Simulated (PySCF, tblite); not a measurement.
**C₄H₁₁AsGaN: geometry, infrared bands and NMR shifts**

What infrared bands and NMR shifts should C₄H₁₁AsGaN (`CC(C)(C#N)[AsH2+][GaH3-]`) show?

Programs: tblite 0.8.0 and PySCF 2.14.0, with density-fitted response routines of our own. Each step states its level of theory. These are calculated values for one molecule in the gas phase, unless marked as measured. Atoms count from 0, in the outputs and in this text.

## (1) The starting structure

18 atoms, charge 0, multiplicity 1; geometry from: force field or distance geometry start.

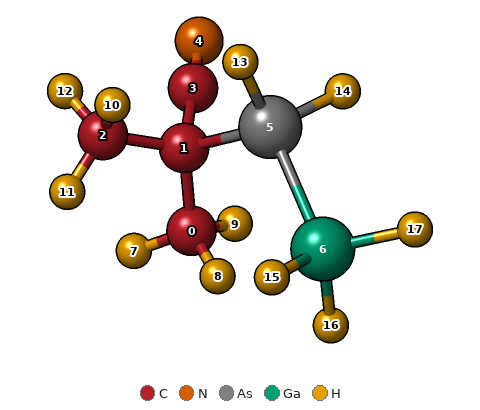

The starting geometry (carbon red, nitrogen orange, arsenic grey, gallium teal, hydrogen amber), atoms numbered; sticks join atoms by distance.

## (2) Geometry optimisation with GFN2-xTB

The job: settings as JSON, then the geometry in Å.

```
{"job": {"kind": "relax", "xc": "GFN2-xTB", "basis": "xTB"}, "charge": 0, "multiplicity": 1}
C     -0.319600    -1.558300    -0.293000
C     -0.913400    -0.184600    -0.109900
C     -1.524100     0.010400     1.266200
C     -1.956600    -0.019800    -1.117200
N     -2.784000     0.109500    -1.897700
As     0.398700     1.229200    -0.411700
Ga     2.686700     0.561900     0.076500
H     -0.940000    -2.350300     0.180700
H      0.743000    -1.604800    -0.004600
H     -0.371700    -1.766700    -1.382000
H     -1.232400     1.014300     1.673000
H     -1.240500    -0.775500     2.005900
H     -2.641900     0.047300     1.193900
H     -0.058700     2.496700     0.349400
H      0.352600     1.509100    -1.965400
H      3.110700     0.747000     1.635500
H      3.028200    -0.953500    -0.385300
H      3.654200     1.494600    -0.825900
```

The run is started by

```bash
$ OMP_NUM_THREADS=1 python probes_run.py task.json out
```

This one command runs all jobs of the session in turn.

Standard output:

```text
step      E/eV     max force
  0    -559.16469    2.148
  1    -559.39695    1.823
  2    -559.63689    2.587
  3    -559.60377    6.249
  4    -559.81605    1.180
  5    -559.88595    0.858
  6    -559.94449    1.171
  7    -559.97945    0.630
  8    -560.00124    0.319
  9    -560.01764    0.370
 10    -560.02561    0.293
 11    -560.02933    0.128
 12    -560.03254    0.162
 13    -560.03824    0.382
 14    -560.04692    0.494
 15    -560.05752    0.375
 16    -560.06755    0.247
 17    -560.07724    0.304
 18    -560.08615    0.404
 19    -560.09377    0.334
 20    -560.10004    0.172
 21    -560.10496    0.196
 22    -560.10952    0.262
 23    -560.11373    0.288
 24    -560.11719    0.189
 25    -560.12044    0.169
 26    -560.12438    0.257
 27    -560.12968    0.271
 28    -560.13649    0.273
 29    -560.14438    0.208
 30    -560.15277    0.309
 31    -560.16180    0.437
 32    -560.17121    0.426
 33    -560.17736    0.291
 34    -560.17585    0.593
 35    -560.18857    0.181
 36    -560.19220    0.140
 37    -560.19759    0.164
 38    -560.20050    0.176
 39    -560.20488    0.141
 40    -560.20892    0.148
 41    -560.21299    0.148
 42    -560.21615    0.151
 43    -560.21854    0.145
 44    -560.22052    0.167
 45    -560.22277    0.142
 46    -560.22600    0.114
 47    -560.22807    0.144
 48    -560.23282    0.197
 49    -560.23790    0.229
 50    -560.24365    0.206
 51    -560.24780    0.148
 52    -560.25059    0.117
 53    -560.25216    0.138
 54    -560.25278    0.125
 55    -560.25409    0.066
 56    -560.25489    0.072
 57    -560.25607    0.085
 58    -560.25702    0.104
 59    -560.25791    0.072
 60    -560.25850    0.054
 61    -560.25908    0.069
 62    -560.25965    0.064
 63    -560.26027    0.058
 64    -560.26092    0.067
 65    -560.26163    0.072
 66    -560.26237    0.085
 67    -560.26309    0.059
 68    -560.26371    0.069
 69    -560.26429    0.092
 70    -560.26482    0.086
 71    -560.26521    0.063
 72    -560.26548    0.048
 73    -560.26570    0.050
 74    -560.26590    0.066
 75    -560.26604    0.051
 76    -560.26613    0.024
 77    -560.26620    0.019
 78    -560.26628    0.027
 79    -560.26637    0.033
 80    -560.26646    0.024
 81    -560.26655    0.023
 82    -560.26665    0.024
 83    -560.26675    0.025
 84    -560.26685    0.024
 85    -560.26692    0.019
 86    -560.26699    0.015
 87    -560.26705    0.021
 88    -560.26710    0.022
 89    -560.26715    0.020
 90    -560.26720    0.022
 91    -560.26728    0.024
 92    -560.26742    0.040
 93    -560.26765    0.055
 94    -560.26797    0.051
 95    -560.26830    0.040
 96    -560.26858    0.037
 97    -560.26882    0.041
 98    -560.26915    0.054
 99    -560.26969    0.079
100    -560.27046    0.099
101    -560.27162    0.131
102    -560.27336    0.120
103    -560.27802    0.138
104    -560.27591    0.244
105    -560.28208    0.182
106    -560.28483    0.120
107    -560.28792    0.095
108    -560.28936    0.641
109    -560.29455    0.235
110    -560.29586    0.090
111    -560.29916    0.123
112    -560.30047    0.178
113    -560.30191    0.083
114    -560.30298    0.082
115    -560.30375    0.070
116    -560.30449    0.078
117    -560.30516    0.058
118    -560.30569    0.059
119    -560.30620    0.053
120    -560.30659    0.052
121    -560.30688    0.049
122    -560.30715    0.038
123    -560.30751    0.041
124    -560.30802    0.069
125    -560.30870    0.091
126    -560.30956    0.102
127    -560.31056    0.090
128    -560.31149    0.076
129    -560.31226    0.057
130    -560.31281    0.048
131    -560.31315    0.039
132    -560.31336    0.029
133    -560.31355    0.030
134    -560.31377    0.034
135    -560.31406    0.044
136    -560.31439    0.048
137    -560.31474    0.045
138    -560.31511    0.041
139    -560.31547    0.049
140    -560.31579    0.043
141    -560.31598    0.024
142    -560.31606    0.018
143    -560.31612    0.019
144    -560.31617    0.020
145    -560.31623    0.023
146    -560.31631    0.020
147    -560.31638    0.017
148    -560.31644    0.018
149    -560.31651    0.022
150    -560.31657    0.021
151    -560.31664    0.017
152    -560.31670    0.020
153    -560.31675    0.013
154    -560.31678    0.012
155    -560.31680    0.013
156    -560.31684    0.014
157    -560.31688    0.018
158    -560.31693    0.017
159    -560.31699    0.016
160    -560.31705    0.015
161    -560.31710    0.015
162    -560.31715    0.015
163    -560.31718    0.014
164    -560.31721    0.014
165    -560.31725    0.014
166    -560.31731    0.019
167    -560.31740    0.019
168    -560.31748    0.019
169    -560.31755    0.017
170    -560.31761    0.016
171    -560.31769    0.017
172    -560.31777    0.017
173    -560.31785    0.014
174    -560.31790    0.014
175    -560.31794    0.015
176    -560.31797    0.015
177    -560.31802    0.014
178    -560.31807    0.012
179    -560.31811    0.015
180    -560.31814    0.014
181    -560.31816    0.014
182    -560.31819    0.014
183    -560.31822    0.011
184    -560.31824    0.011
185    -560.31826    0.011
186    -560.31828    0.009
```

Along the way: (not every step is listed) (the energy doesn't fall at every step)

```
step  energy from step 0 (eV)  largest force (eV/Å)
   0                   0.0000                2.1481
   1                  -0.2323                1.8234
   2                  -0.4722                2.5867
   3                  -0.4391                6.2490
   4                  -0.6514                1.1799
   5                  -0.7213                0.8578
   6                  -0.7798                1.1712
   7                  -0.8148                0.6298
   8                  -0.8366                0.3192
  25                  -0.9558                0.1693
  42                  -1.0515                0.1510
  59                  -1.0932                0.0719
  76                  -1.1014                0.0239
  93                  -1.1030                0.0554
 110                  -1.1312                0.0904
 127                  -1.1459                0.0905
 144                  -1.1515                0.0199
 161                  -1.1524                0.0150
 178                  -1.1534                0.0118
 181                  -1.1535                0.0142
 182                  -1.1535                0.0136
 183                  -1.1535                0.0114
 184                  -1.1535                0.0114
 185                  -1.1536                0.0107
 186                  -1.1536                0.0090
```

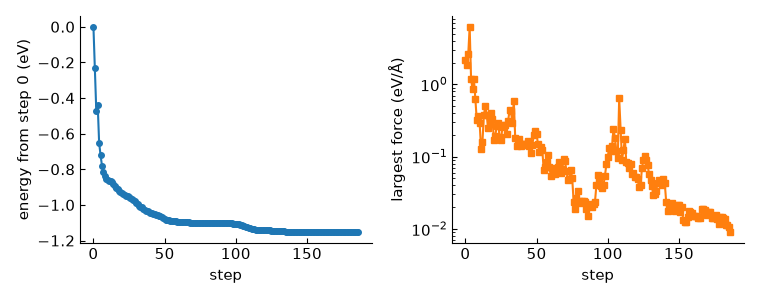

Energy and force, step by step.

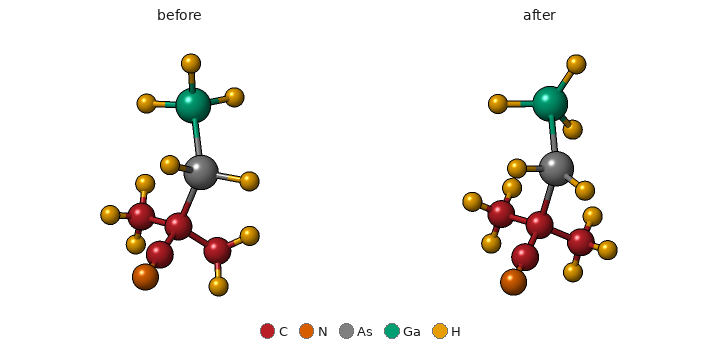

The geometry before (left) and after (right).

Close pairs (by a distance rule), those that changed most:

| bond | before (Å) | after (Å) | change (Å) |
| --- | --- | --- | --- |
| As5–Ga6 | 2.433 | 2.677 | +0.244 |
| As5–H14 | 1.579 | 1.490 | -0.089 |
| Ga6–H17 | 1.619 | 1.550 | -0.069 |
| C1–As5 | 1.952 | 2.016 | +0.064 |
| Ga6–H15 | 1.626 | 1.565 | -0.061 |
| Ga6–H16 | 1.621 | 1.564 | -0.057 |
| As5–H13 | 1.548 | 1.498 | -0.049 |
| C2–H12 | 1.121 | 1.090 | -0.031 |

The final coordinates are the input of the step that follows.

## (3) Harmonic vibrations with GFN2-xTB

The job: settings as JSON, then the geometry in Å.

```
{"job": {"kind": "ir", "xc": "GFN2-xTB", "basis": "xTB"}, "charge": 0, "multiplicity": 1}
C     -0.283077    -1.466620    -0.334713
C     -0.905392    -0.087119    -0.108674
C     -1.286322     0.132192     1.357307
C     -2.051120     0.086953    -0.960414
N     -2.953587     0.236198    -1.649218
As     0.452204     1.308051    -0.633629
Ga     2.796457     0.336641     0.218208
H     -0.976994    -2.258615    -0.052026
H      0.626394    -1.557913     0.270231
H     -0.016852    -1.594988    -1.387897
H     -1.735482     1.120552     1.491384
H     -0.387694     0.065880     1.977357
H     -1.999330    -0.621808     1.691008
H     -0.489779     2.473413    -0.628893
H      0.296874     1.137787    -2.105955
H      2.304376    -0.189315     1.607298
H      2.861043    -0.681481    -0.967285
H      3.739523     1.566509     0.204254
```

Standard output:

```text
mode    cm-1     km/mol
  1      39.7      3.86
  2      63.5      1.64
  3     104.3      8.46
  4     136.6     11.85
  5     164.0      2.72
  6     175.2      2.86
  7     190.3      1.23
  8     219.9      2.07
  9     224.2      0.50
 10     252.9      5.53
 11     260.9      0.46
 12     330.3      0.70
 13     362.5     19.07
 14     391.5     32.38
 15     413.2      1.34
 16     544.6      3.12
 17     571.8    610.44
 18     575.4    240.73
 19     682.4     41.93
 20     700.7     58.42
 21     703.4    323.95
 22     712.6    395.21
 23     818.9     27.54
 24     962.8     23.10
 25     964.5      0.66
 26     971.9    158.27
 27    1013.0      3.02
 28    1126.2      4.87
 29    1161.1      0.54
 30    1227.5      8.39
 31    1387.5     14.97
 32    1401.5      7.50
 33    1450.7      6.05
 34    1465.3      9.20
 35    1467.7      7.21
 36    1479.5     10.71
 37    1580.7     67.85
 38    1662.5    516.43
 39    1721.2    507.02
 40    1928.0    633.75
 41    1990.8    470.08
 42    2377.7    247.61
 43    2928.5     20.75
 44    2959.5     21.33
 45    2965.0     17.04
 46    2965.2     17.77
 47    3007.7      8.03
 48    3011.4     32.32
```

Which atoms move in the most intense modes:

```csv
cm⁻¹,km/mol,atoms
572,610.4,"H16 23 %, H15 22 %, H17 14 %, C3 11 %"
703,323.9,"H16 56 %, H15 18 %, H14 13 %, H17 10 %"
713,395.2,"H15 49 %, H17 45 %"
1662,516.4,"H16 51 %, H15 46 %"
1721,507.0,H17 88 %
1928,633.8,H13 99 %
1991,470.1,H14 99 %
2378,247.6,"C3 60 %, N4 40 %"
```

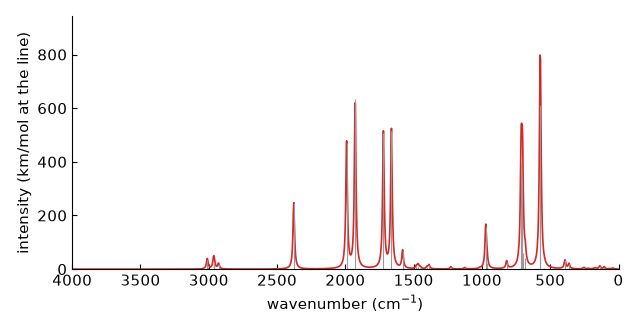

The infrared spectrum from these modes, unscaled. Lines are broadened to a width of 14 cm⁻¹ (Lorentzian).

## (4) NMR shieldings: PBE0/pcSseg-1

The job, as its differences from that of step 3:

```diff
@@ -1,2 +1,2 @@
-{"job": {"kind": "ir", "xc": "GFN2-xTB", "basis": "xTB"}, "charge": 0, "multiplicity": 1}
+{"job": {"kind": "nmr", "xc": "PBE0", "basis": "pcSseg-1"}, "charge": 0, "multiplicity": 1}
 C     -0.283077    -1.466620    -0.334713
```

Level: GIAO PBE0/pcSseg-1 NMR shielding, non-relativistic, gas phase.

Standard output:

```text
coarse grid: 67784 points
cycle   1  E = -4373.1011232301  dE = -7.963e-01  |g| = 1.238e+00  |ddm| = 3.927e+00
cycle   2  E = -4372.9384925840  dE =  1.626e-01  |g| = 1.474e+00  |ddm| = 1.533e+00
cycle   3  E = -4373.1788769328  dE = -2.404e-01  |g| = 4.682e-01  |ddm| = 1.221e+00
cycle   4  E = -4373.2227768588  dE = -4.390e-02  |g| = 1.294e-01  |ddm| = 3.758e-01
cycle   5  E = -4373.2255105930  dE = -2.734e-03  |g| = 2.038e-02  |ddm| = 1.017e-01
cycle   6  E = -4373.2255693030  dE = -5.871e-05  |g| = 4.441e-03  |ddm| = 1.653e-02
cycle   7  E = -4373.2255722920  dE = -2.989e-06  |g| = 1.225e-03  |ddm| = 4.918e-03
final grid: 141280 points
cycle   8  E = -4373.2256013755  dE = -6.839e-08  |g| = 1.415e-03  |ddm| = 4.216e-03
cycle   9  E = -4373.2256010020  dE =  3.735e-07  |g| = 1.981e-03  |ddm| = 3.128e-03
cycle  10  E = -4373.2256018045  dE = -8.025e-07  |g| = 4.924e-04  |ddm| = 1.665e-03
cycle  11  E = -4373.2256018579  dE = -5.337e-08  |g| = 6.299e-05  |ddm| = 4.092e-04
cycle  12  E = -4373.2256018586  dE = -7.822e-10  |g| = 1.096e-05  |ddm| = 5.969e-05
converged SCF energy = -4373.2256018586

GIAO shielding tensors (ppm)
atom      isotropic    diamagn.    paramagn.     s11        s22        s33       span
  0 C      158.378     247.383     -89.006    147.265    149.213    178.655     31.390
  1 C      160.306     246.525     -86.219    147.803    166.136    166.979     19.175
  2 C      160.242     245.997     -85.755    144.985    150.905    184.836     39.851
  3 C       57.105     261.929    -204.825    -67.785    -62.034    301.133    368.918
  4 N      -34.830     340.649    -375.479   -185.614   -173.194    254.319    439.933
  5 As    1496.485    2879.096   -1382.611   1299.357   1371.421   1818.676    519.319
  6 Ga    1522.116    2637.300   -1115.184   1488.182   1517.660   1560.507     72.325
  7 H       30.032      29.858       0.175     25.735     27.338     37.023     11.288
  8 H       29.355      30.546      -1.192     23.447     30.167     34.450     11.003
  9 H       29.921      30.820      -0.900     25.856     27.968     35.938     10.082
 10 H       30.103      30.015       0.088     25.445     28.195     36.669     11.224
 11 H       29.754      29.943      -0.189     24.417     29.936     34.909     10.492
 12 H       30.041      29.137       0.904     25.865     27.019     37.238     11.372
 13 H       27.114      30.716      -3.602     20.011     22.976     38.354     18.343
 14 H       27.276      31.511      -4.235     20.926     22.684     38.220     17.294
 15 H       27.042      28.481      -1.439     19.963     25.328     35.834     15.871
 16 H       26.975      28.380      -1.405     19.979     24.817     36.130     16.151
 17 H       27.239      27.823      -0.584     20.403     22.936     38.378     17.974
```

Wall time 1.8 min (1 thread of Arm Neoverse N1, shared host); peak memory 1 GiB.

The references, computed at this level on geometries of the same kind, shield at (ppm): ¹H TMS 31.72, ¹³C TMS 186.9, ¹⁵N NH3 267.7, ⁷⁵As AsH3 1989. Their shielding less the atom's gives the shift. The references are single molecules in the gas phase, so shifts against H2O, NH3, PH3, H3PO4 or CFCl3 are not on the usual liquid scales and can be off by tens of ppm. Shifts against hydride references such as AlH4− lie on their own scale. Atoms listed in one row are averaged.

```csv
atoms,environment,σ (ppm),δ (ppm)
C3,nitrile carbon,57.1,129.8
"C0, C2",methyl carbon,159.3,27.6
C1,"fully substituted sp3 carbon bonded to As, α to a nitrile",160.3,26.6
"H15, H16, H17",hydrogen on a Ga bonded to As,27.09,4.63
"H13, H14","hydrogen on an arsenic bonded to C, Ga",27.20,4.52
"H7, H8, H9, H10, H11, H12",hydrogen on a methyl carbon,29.87,1.85
N4,nitrile nitrogen,-34.8,302.6
As5,"arsenic bonded to C, Ga, 2 H",1496,492
Ga6,"Ga bonded to As, 3 H",1522,–
```

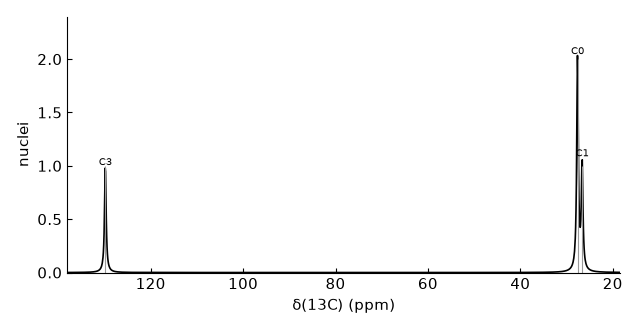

¹³C lines at the computed shifts, without couplings. Lines are broadened to a width of 0.41 ppm (Lorentzian).

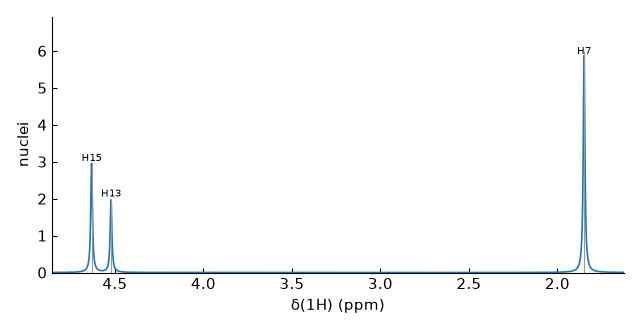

¹H lines at the computed shifts, without couplings. Lines are broadened to a width of 0.01 ppm (Lorentzian).

Charges from the same density, by scheme (e):

| atoms | Mulliken | IAO | Hirshfeld | ESP fit |
| --- | --- | --- | --- | --- |
| C0, C2 | -0.13 | -0.41 | -0.11 | -0.45 |
| C1 | -0.77 | -0.13 | 0.01 | 0.29 |
| C3 | 0.25 | 0.12 | 0.07 | 0.28 |
| N4 | -0.24 | -0.25 | -0.23 | -0.46 |
| As5 | 0.03 | 0.44 | 0.29 | -0.06 |
| Ga6 | 0.23 | 0.10 | 0.22 | 0.55 |

ESP fit charges:

C0 -0.44; C1 0.29; C2 -0.46; C3 0.28; N4 -0.46; As5 -0.06; Ga6 0.55; H7 0.15; H8 0.13; H9 0.13; H10 0.13; H11 0.14; H12 0.15; H13 0.10; H14 0.07; H15 -0.24; H16 -0.23; H17 -0.24

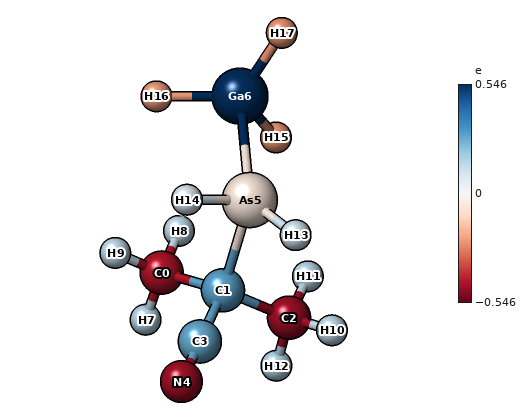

ESP fit charges, as colours on the atoms.

Mayer bond orders: C0–C1 0.98, C1–C2 0.99, C1–C3 0.92, C3–N4 3.06, C1–As5 0.92, As5–Ga6 0.25.

The fields below are evaluated on a grid from the run's orbitals.

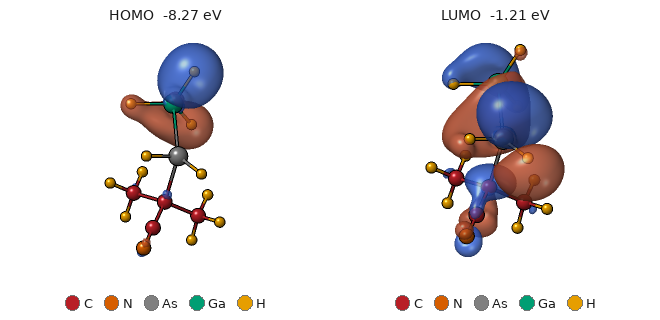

PBE0/pcSseg-1 orbitals near the gap, drawn at the value that encloses 70 % of each; the two colours are the two signs.

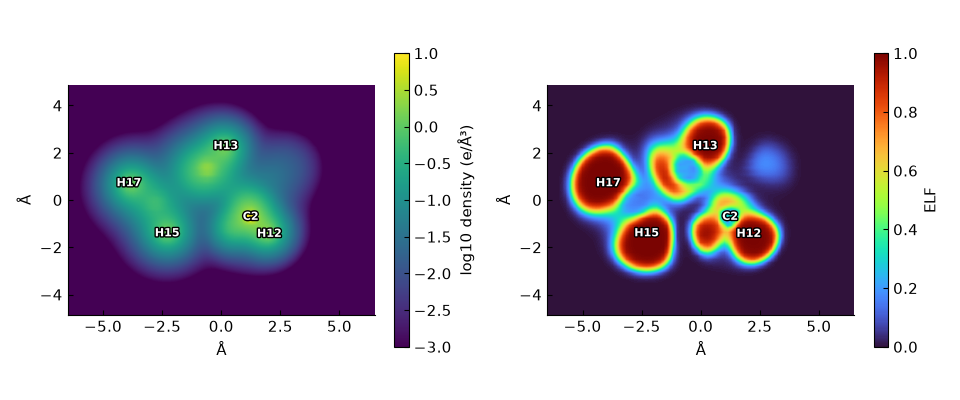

Density (left) and ELF (right) in a plane through or near 5 of the atoms.

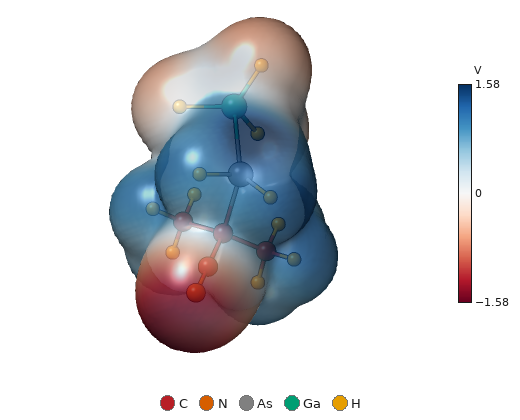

The potential that a unit positive charge feels on the 0.002 e/bohr³ surface, from -1.58 V near N4 to 1.55 V near H13.

## (5) What came out

| quantity | value |
| --- | --- |
| strongest single infrared mode (GFN2-xTB) | 1928 cm⁻¹, 634 km/mol |
| zero-point energy (GFN2-xTB) | 76.9 kcal/mol |
| ¹³C shifts against TMS (PBE0/pcSseg-1, means over atoms taken as alike) | 129.8, 27.6, 26.6 ppm |
| ¹H shifts against TMS (PBE0/pcSseg-1, means over atoms taken as alike) | 4.63, 4.52, 1.85 ppm |
| ¹⁵N shifts against NH3 (PBE0/pcSseg-1) | 302.6 ppm |
| ⁷⁵As shifts against AsH3 (PBE0/pcSseg-1) | 492 ppm |
| shieldings of Ga (PBE0/pcSseg-1) | Ga6 1522.1 ppm |
| surface potential, least and greatest | -1.58 V and 1.55 V |

In words: The optimisation took 186 steps and gained 1.154 eV; among the close pairs (by a distance rule), As5–Ga6 changed most, from 2.433 to 2.677 Å. No mode is imaginary among the 48: a minimum at this level. The strongest single mode, at 1928 cm⁻¹, moves mainly H13. GFN2-xTB is a fitted tight-binding method: band positions and strengths are rough. Its intensities can rank the bands wrongly. At PBE0/pcSseg-1: The widest tensor belongs to As5: span 519 ppm, with a paramagnetic part of -1383 ppm. By nearest atom (PBE0/pcSseg-1), the HOMO sits on H17 53 %; H15 23 % and the LUMO on As5 30 %; H13 18 %. Spin-orbit coupling is left out, which matters for shieldings and couplings at and beside the heavy atoms.
